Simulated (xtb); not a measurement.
**H₂SO₄: frequency calculation**

- system: H₂SO₄
- method: GFN1-xTB (xtb 6.7.1 later snapshot)

The geometry was optimised with GFN1-xTB.

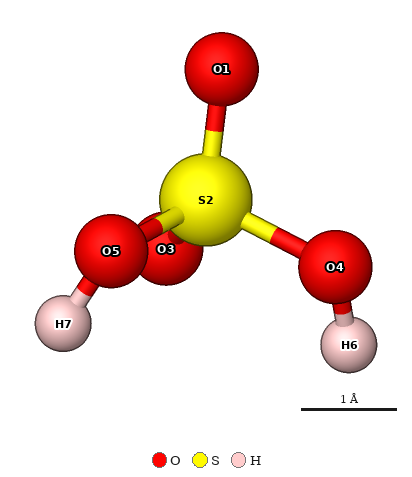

Fig. 1: The structure (ball-and-stick view, seen at a tilt; atoms are numbered from 1 in the order of the input). Bond lengths as drawn: H–O 0.96 Å and O–S 1.40 to 1.59 Å.

Summary:

| quantity | value |
| --- | --- |
| outcome | converged |
| electrons treated | 32 |
| total energy | −23.455237 hartree |
| dispersion energy | −0.001969 hartree |
| basis functions | 30 |
| HOMO | −15.37 eV |
| LUMO | −6.03 eV |
| zero-point energy | 0.036641 hartree |
| dipole moment | 5.37 D |
| wavenumbers, lowest and highest | 38 and 3622 cm⁻¹ |
| hardware | 1 thread of Arm Neoverse V2, 24 GiB of memory available, shared host |
| peak memory | 0.074 GiB |

Notes:

Settings chosen away from the usual ones: method = gfn1-xtb; task = frequencies; x = {"symmetry_threshold": 0.01}; geo = {"prev": "A"}.

Input (mol.xyz):
```
7

O      0.370398    -1.592054     0.845425
S     -0.028824    -0.481534     0.086731
O     -0.944077    -0.595111    -0.992652
O     -0.587791     0.601595     1.104352
O      1.292151     0.217145    -0.451029
H     -1.245642     1.176307     0.694982
H      1.143785     0.673661    -1.287819
```

File .CHRG:
```
0
```

File .UHF:
```
0
```

File xtb.inp:
```
$symmetry
   desy=0.01
$end
```

Launched with:
```bash
xtb mol.xyz --hess --input xtb.inp --gfn 1 > mol.out 2> xtb.err
```

Output:
```
* xtb version 6.7.1
   ID    Z sym.   atoms
    1    8 O      1, 3-5
    2   16 S      2
    3    1 H      6, 7

           -------------------------------------------------
          |                Calculation Setup                |
           -------------------------------------------------

          program call               : xtb mol.xyz --hess --input xtb.inp --gfn 1
          coordinate file            : mol.xyz
          omp threads                :                     1

           -------------------------------------------------
          |                 G F N 1 - x T B                 |
           -------------------------------------------------

      * Hamiltonian:
        H0-scaling (s, p, d)           1.850000    2.250000    2.000000
        zeta-weighting                 0.000000
      * Dispersion:
        s8                             2.400000
        a1                             0.630000
        a2                             5.000000
        s9                             0.000000
      * Repulsion:
        kExp                           1.500000
        rExp                           1.000000
      * Coulomb:
        alpha                          2.000000
        third order                    atomic
        anisotropic                    false
      * Halogen bond correction:
        rad-scale                      1.300000
        damping                        0.440000

          ...................................................
          :                      SETUP                      :
          :.................................................:
          :  # basis functions                  30          :
          :  # atomic orbitals                  29          :
          :  # shells                           15          :
          :  # electrons                        32          :
          :  # halogen bonds                     0          :
          :  max. iterations                   250          :
          :  Hamiltonian                  GFN1-xTB          :
          :  restarted?                      false          :
          :  GBSA solvation                  false          :
          :  PC potential                    false          :
          :  electronic temp.          300.0000000     K    :
          :  accuracy                    1.0000000          :
          :  -> integral cutoff          0.2500000E+02      :
          :  -> integral neglect         0.1000000E-07      :
          :  -> SCF convergence          0.1000000E-05 Eh   :
          :  -> wf. convergence          0.2000000E-04 e    :
          :  Broyden damping             0.4000000          :
          :  net charge                          0          :
          :  unpaired electrons                  0          :
          ...................................................

 iter      E             dE          RMSdq      gap      omega  full diag
   1    -23.3022929 -0.233023E+02  0.808E+00    8.64       0.0  T
   2    -22.8897367  0.412556E+00  0.730E+00   10.19       1.0  T
   3    -23.5270598 -0.637323E+00  0.347E+00    9.23       1.0  T
   4    -23.5731313 -0.460715E-01  0.216E-01    9.31       1.0  T
   5    -23.5734851 -0.353807E-03  0.938E-02    9.33       1.0  T
   6    -23.5735166 -0.314769E-04  0.318E-02    9.34       1.2  T
   7    -23.5735233 -0.667246E-05  0.187E-02    9.34       2.0  T
   8    -23.5735267 -0.340375E-05  0.319E-03    9.34      11.8  T
   9    -23.5735267 -0.638117E-07  0.423E-04    9.34      89.4  T
  10    -23.5735267 -0.309818E-08  0.131E-04    9.34     287.9  T
  11    -23.5735267 -0.253237E-09  0.355E-05    9.34    1063.9  T

   *** convergence criteria satisfied after 11 iterations ***

         #    Occupation            Energy/Eh            Energy/eV
      -------------------------------------------------------------
         1        2.0000           -1.0760926             -29.2820
       ...           ...                  ...                  ...
        10        2.0000           -0.6160230             -16.7628
        11        2.0000           -0.6132435             -16.6872
        12        2.0000           -0.5917147             -16.1014
        13        2.0000           -0.5822109             -15.8428
        14        2.0000           -0.5744618             -15.6319
        15        2.0000           -0.5692517             -15.4901
        16        2.0000           -0.5648562             -15.3705 (HOMO)
        17                         -0.2216258              -6.0307 (LUMO)
        18                         -0.1827418              -4.9727
        19                         -0.1766364              -4.8065
        20                         -0.1527140              -4.1556
        21                         -0.1446951              -3.9374
       ...                                ...                  ...
        29                          1.2752767              34.7020
      -------------------------------------------------------------
                  HL-Gap            0.3432304 Eh            9.3398 eV
             Fermi-level           -0.3932410 Eh          -10.7006 eV

 SCC (total)                   0 d,  0 h,  0 min,  0.004 sec
 SCC setup                      ...        0 min,  0.000 sec (  1.325%)
 Dispersion                     ...        0 min,  0.000 sec (  0.587%)
 classical contributions        ...        0 min,  0.000 sec (  0.131%)
 integral evaluation            ...        0 min,  0.001 sec ( 23.293%)
 iterations                     ...        0 min,  0.002 sec ( 37.646%)
 molecular gradient             ...        0 min,  0.001 sec ( 34.431%)
 printout                       ...        0 min,  0.000 sec (  2.361%)

         :::::::::::::::::::::::::::::::::::::::::::::::::::::
         ::                     SUMMARY                     ::
         :::::::::::::::::::::::::::::::::::::::::::::::::::::
         :: total energy             -23.455236725253 Eh    ::
         :: gradient norm              0.000063964458 Eh/a0 ::
         :: HOMO-LUMO gap              9.339775268796 eV    ::
         ::.................................................::
         :: SCC energy               -23.573526739176 Eh    ::
         :: -> electrostatic           0.100791084402 Eh    ::
         :: repulsion energy           0.120259262116 Eh    ::
         :: dispersion energy         -0.001969248193 Eh    ::
         :: halogen bond corr.         0.000000000000 Eh    ::
         :: add. restraining           0.000000000000 Eh    ::
         :: total charge              -0.000000000000 e     ::
         :::::::::::::::::::::::::::::::::::::::::::::::::::::

           -------------------------------------------------
          |                Numerical Hessian                |
           -------------------------------------------------
step length          :   0.00500
SCC accuracy         :   0.30000
Hessian scale factor :   1.00000
frozen atoms in %    :   0.00000    0
RMS gradient         :   0.00006
estimated CPU  time      0.00 min

writing file <hessian>, containing the non-mass-weighted Hessian matrix in atomic units (Eₕ/Bohr²).

 projected vibrational frequencies (cm⁻¹)
eigval :       -0.00    -0.00    -0.00     0.00     0.00     0.00
eigval :       38.09   279.20   357.69   401.15   475.84   525.43
eigval :      535.95   823.46   827.06   920.04   976.03  1226.92
eigval :     1458.52  3616.42  3621.83
           -------------------------------------------------
          |                Property Printout                |
           -------------------------------------------------

    * Orbital Energies and Occupations

         #    Occupation            Energy/Eh            Energy/eV
      -------------------------------------------------------------
         1        2.0000           -1.0760919             -29.2820
       ...           ...                  ...                  ...
         4        2.0000           -0.8567616             -23.3137
         5        2.0000           -0.7681273             -20.9018
         6        2.0000           -0.7211884             -19.6245
         7        2.0000           -0.6962755             -18.9466
         8        2.0000           -0.6735751             -18.3289
         9        2.0000           -0.6533007             -17.7772
        10        2.0000           -0.6160229             -16.7628
        11        2.0000           -0.6132435             -16.6872
        12        2.0000           -0.5917146             -16.1014
        13        2.0000           -0.5822108             -15.8428
        14        2.0000           -0.5744617             -15.6319
        15        2.0000           -0.5692516             -15.4901
        16        2.0000           -0.5648562             -15.3705 (HOMO)
        17                         -0.2216256              -6.0307 (LUMO)
        18                         -0.1827414              -4.9726
        19                         -0.1766359              -4.8065
        20                         -0.1527134              -4.1555
        21                         -0.1446950              -3.9374
        22                         -0.1248254              -3.3967
        23                         -0.0120995              -0.3292
        24                         -0.0097546              -0.2654
        25                          0.3310215               9.0076
        26                          0.3394158               9.2360
        27                          0.4925525              13.4030
       ...                                ...                  ...
        29                          1.2752772              34.7021
      -------------------------------------------------------------
                  HL-Gap            0.3432306 Eh            9.3398 eV
             Fermi-level           -0.3932409 Eh          -10.7006 eV

  Mulliken/CM5 charges         n(s)   n(p)   n(d)
     1     -0.28417 -0.33249   1.692  4.592  0.000
     2      0.66120  0.79505   1.608  2.530  1.200
     3     -0.35972 -0.41296   1.708  4.652  0.000
     4     -0.40524 -0.60138   1.682  4.723  0.000
     5     -0.40587 -0.60202   1.682  4.724  0.000
     6      0.39686  0.57685   0.603  0.000  0.000
     7      0.39694  0.57695   0.603  0.000  0.000

Wiberg/Mayer (AO) data.
largest (>0.10) Wiberg bond orders for each atom

 ---------------------------------------------------------------------------
     #   Z sym  total        # sym  WBO       # sym  WBO       # sym  WBO
 ---------------------------------------------------------------------------
     1   8      2.156 --     2      1.805     3      0.150
     2  16      5.664 --     1      1.805     3      1.713     4      1.067
                             5      1.066
     3   8      2.091 --     2      1.713     1      0.150     5      0.104
                             4      0.104
     4   8      2.155 --     2      1.067     6      0.824     3      0.104
     5   8      2.154 --     2      1.066     7      0.824     3      0.104
     6   1      0.852 --     4      0.824
     7   1      0.852 --     5      0.824
 ---------------------------------------------------------------------------

Topologies differ in total number of bonds
Writing topology from bond orders to xtbtopo.mol

 dipole moment from electron density (au)
     X       Y       Z
  -0.3729   1.8600  -0.9258  total (Debye):    5.365

           -------------------------------------------------
          |               Frequency Printout                |
           -------------------------------------------------
 projected vibrational frequencies (cm⁻¹)
eigval :       -0.00    -0.00    -0.00     0.00     0.00     0.00
eigval :       38.09   279.20   357.69   401.15   475.84   525.43
eigval :      535.95   823.46   827.06   920.04   976.03  1226.92
eigval :     1458.52  3616.42  3621.83
 reduced masses (amu)
    1:     13.89    2:      7.45    3:     10.57    4:      9.84    5:     14.32    6:     11.54
    7:      1.20    8:      1.06    9:     12.08   10:      4.47   11:      4.36   12:     16.43
Molecule has no symmetry elements
It seems to be the C1 point group
   13:     12.97   14:     12.47   15:     17.66   16:      1.14   17:      1.26   18:     17.90
   19:     17.99   20:      1.07   21:      1.07
 IR intensities (km·mol⁻¹)
    1:      1.42    2:      9.95    3:      3.46    4:      3.12    5:      5.80    6:      0.29
    7:    129.81    8:    294.62    9:      0.07   10:     62.19   11:     28.92   12:    104.81
   13:    102.45   14:    185.87   15:    570.29   16:    174.81   17:    209.89   18:    361.07
   19:    605.82   20:     53.25   21:    202.94
 Raman intensities (Ä⁴*amu⁻¹)
    1:      0.00    2:      0.00    3:      0.00    4:      0.00    5:      0.00    6:      0.00
    7:      0.00    8:      0.00    9:      0.00   10:      0.00   11:      0.00   12:      0.00
   13:      0.00   14:      0.00   15:      0.00   16:      0.00   17:      0.00   18:      0.00
   19:      0.00   20:      0.00   21:      0.00
 output can be read by thermo (or use thermo option).
 writing <g98.out> molden fake output.
 recommended (thermochemical) frequency scaling factor: 1.0
           -------------------------------------------------
          |             Thermodynamic Functions             |
           -------------------------------------------------

c1  symmetry found (for desy threshold:  0.10E-01) used in thermo

          ...................................................
          :                      SETUP                      :
          :.................................................:
          :  # frequencies                          15      :
          :  # imaginary freq.                       0      :
          :  linear?                             false      :
          :  only rotor calc.                    false      :
          :  symmetry                               c1      :
          :  rotational number                       1      :
          :  scaling factor                  1.0000000      :
          :  rotor cutoff                   50.0000000 cm⁻¹ :
          :  imag. cutoff                  -20.0000000 cm⁻¹ :
          :.................................................:

    mode    ω/cm⁻¹     T·S(HO)/kcal·mol⁻¹    T·S(FR)/kcal·mol⁻¹   T·S(vib)
   ------------------------------------------------------------------------
       1     38.09    -1.59683 ( 25.20%)    -1.13583 ( 74.80%)    -1.25201
       2    279.20    -0.45873 ( 99.90%)    -0.54687 (  0.10%)    -0.45882
   ------------------------------------------------------------------------

   temp. (K)  partition function   enthalpy   heat capacity  entropy
                                   cal/mol     cal/K/mol   cal/K/mol   J/K/mol
 298.15  VIB   15.9                 1800.676     12.020     10.381
         ROT  0.780E+05              888.727      2.981     25.365
         INT  0.124E+07             2689.403     15.001     35.745
         TR   0.297E+26             1481.212      4.968     39.660
         TOT                        4170.6155    19.9693    75.4056   315.4968

       T/K    H(0)-H(T)+PV         H(T)/Eh          T*S/Eh         G(T)/Eh
   ------------------------------------------------------------------------
    298.15    0.664630E-02    0.432875E-01    0.358276E-01    0.745991E-02
   ------------------------------------------------------------------------

         :::::::::::::::::::::::::::::::::::::::::::::::::::::
         ::                  THERMODYNAMIC                  ::
         :::::::::::::::::::::::::::::::::::::::::::::::::::::
         :: total free energy         -23.447776814711 Eh   ::
         ::.................................................::
         :: total energy              -23.455236725279 Eh   ::
         :: zero point energy           0.036641223072 Eh   ::
         :: G(RRHO) w/o ZPVE           -0.029181312504 Eh   ::
         :: G(RRHO) contrib.            0.007459910568 Eh   ::
         :::::::::::::::::::::::::::::::::::::::::::::::::::::

           -------------------------------------------------
          | TOTAL ENERGY              -23.455236725279 Eh   |
          | TOTAL ENTHALPY            -23.411949203384 Eh   |
          | TOTAL FREE ENERGY         -23.447776814711 Eh   |
          | GRADIENT NORM               0.000063629872 Eh/α |
          | HOMO-LUMO GAP               9.339780342928 eV   |
           -------------------------------------------------

------------------------------------------------------------------------
------------------------------------------------------------------------
 total:
 *  cpu-time:     0 d,  0 h,  0 min,  0.136 sec
 * ratio c/w:     0.999 speedup
 SCF:
 *  cpu-time:     0 d,  0 h,  0 min,  0.004 sec
 * ratio c/w:     0.998 speedup
 analytical hessian:
 *  cpu-time:     0 d,  0 h,  0 min,  0.128 sec
 * ratio c/w:     0.999 speedup
```

File vibspectrum:
```
$vibrational spectrum
#  mode     symmetry     wave number   IR intensity    selection rules
#                         cm**(-1)      (km*mol⁻¹)        IR
     1                      -0.00         0.00000          -
     2                      -0.00         0.00000          -
     3                      -0.00         0.00000          -
     4                       0.00         0.00000          -
     5                       0.00         0.00000          -
     6                       0.00         0.00000          -
     7        a             38.09       129.80666         YES
     8        a            279.20       294.62010         YES
     9        a            357.69         0.06891         YES
    10        a            401.15        62.18801         YES
    11        a            475.84        28.91559         YES
    12        a            525.43       104.81000         YES
    13        a            535.95       102.45107         YES
    14        a            823.46       185.87274         YES
    15        a            827.06       570.28708         YES
    16        a            920.04       174.81114         YES
    17        a            976.03       209.88728         YES
    18        a           1226.92       361.06639         YES
    19        a           1458.52       605.82050         YES
    20        a           3616.42        53.24750         YES
    21        a           3621.83       202.94225         YES
$end
```

Standard error:
```
normal termination of xtb
```

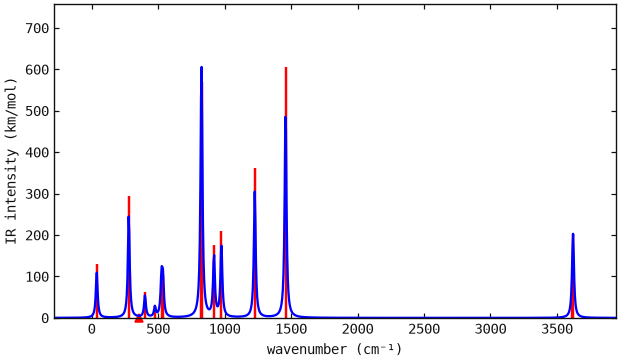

Fig. 2: Harmonic infrared spectrum, unscaled: sticks (degenerate modes added up, dark ones marked on the axis) with a Lorentzian envelope of 16 cm⁻¹ full width, scaled to the tallest stick. 15 modes from 38 to 3622 cm⁻¹, none imaginary. The strongest line is at 1459 cm⁻¹ (606 km/mol). All modes, in cm⁻¹ (km/mol): 38 (130), 279 (295), 358 (0.1), 401 (62), 476 (29), 525 (105), 536 (102), 823 (186), 827 (570), 920 (175), 976 (210), 1227 (361), 1459 (606), 3616 (53), 3622 (203).

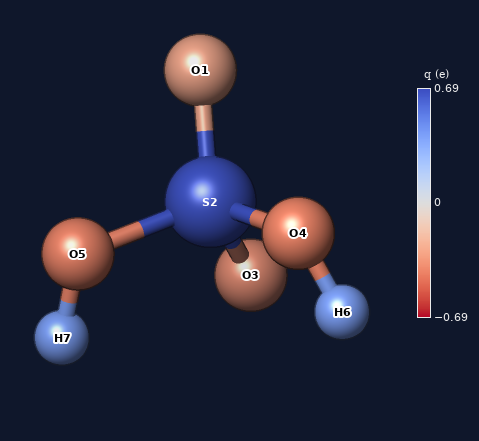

Fig. 3: Mulliken charges, as the colour of each atom (ball-and-stick view, seen at a tilt; atoms are numbered from 1 in the order of the input). By element: O −0.41 to −0.28, S +0.66 and H +0.40 e.
